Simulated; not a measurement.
# Layer-resolved density of states of Ta(310)

The density of states of Ta(310), projected onto the atoms of each layer (PBE, 20 × 12 k-points in the plane). Symbols along the top name the layers, the dashed line is the Fermi level. The brightest or darkest 1 % of values share one colour.

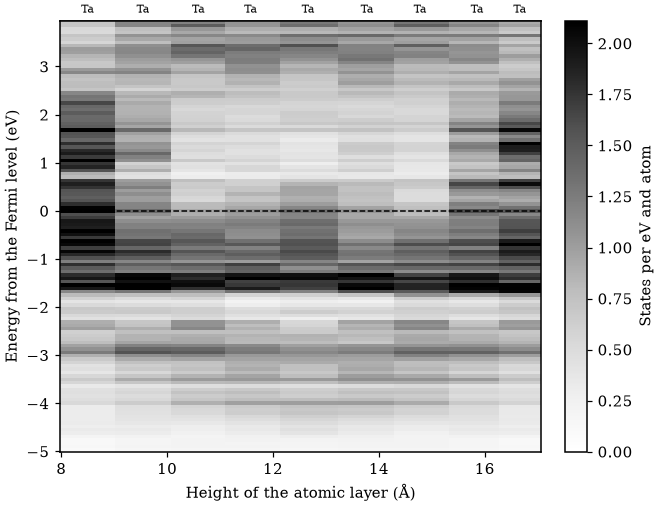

Within 1 eV of the Fermi level the lowest layer holds 1.75 states per eV and atom, the topmost 1.42 and the middle one 1.08. Near the lower face the layers keep the bulk's spacing, near the upper one they are relaxed. Spin–orbit coupling is left out.

Values given without a source come from calculations.

Cost of the run (SCF and DOS, PBE, Ta, 9 atoms, k-mesh 20×12×1, cutoff 420 eV): 2.9 min of wall time on 4 threads of Arm Neoverse V2, shared host.
